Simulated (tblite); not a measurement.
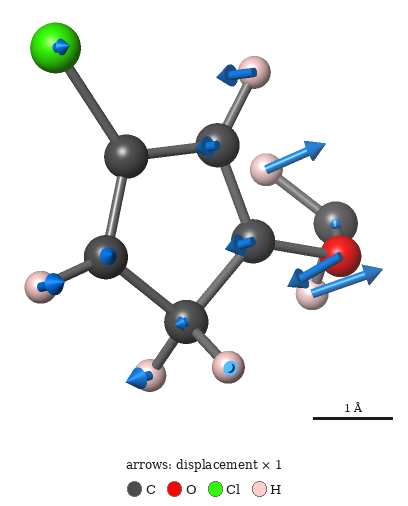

This is a relaxation of C6H6ClO (multiplicity 2). The starting structure is drawn; blue arrows show the displacements, at their true length. The two geometries are superimposed by the best rigid fit.

Style: ball-and-stick. Shown from a free direction.

Level of theory: GFN2-xTB geometry optimisation, gas phase in tblite. 

> Describe the change and its energy.

Over 79 geometry steps the energy falls by 1.318 eV. The atom that moves furthest after the best rigid fit is an H atom (0.96 Å). Largest moves by element: H 0.96 Å, O 0.87 Å, C 0.45 Å, Cl 0.23 Å. Some distances before and after: C–O 1.439 → 1.331 Å, C–O 1.388 → 1.327 Å, C–H 1.121 → 1.072 Å, C–Cl 1.759 → 1.714 Å. Bond angles that change, for instance: H–C–H 104.2° → 123.0°, O–C–H 105.7° → 122.2°, O–C–C 121.4° → 131.6°. Among other motions, torsion angles change about C–O by about 65°.

Cost: the GFN2-xTB geometry optimisation behind this (14 atoms in its input) took 0.43 s of wall time on one thread of Arm Neoverse V2, with a peak memory of 0.18 GiB. The host was shared with other jobs.
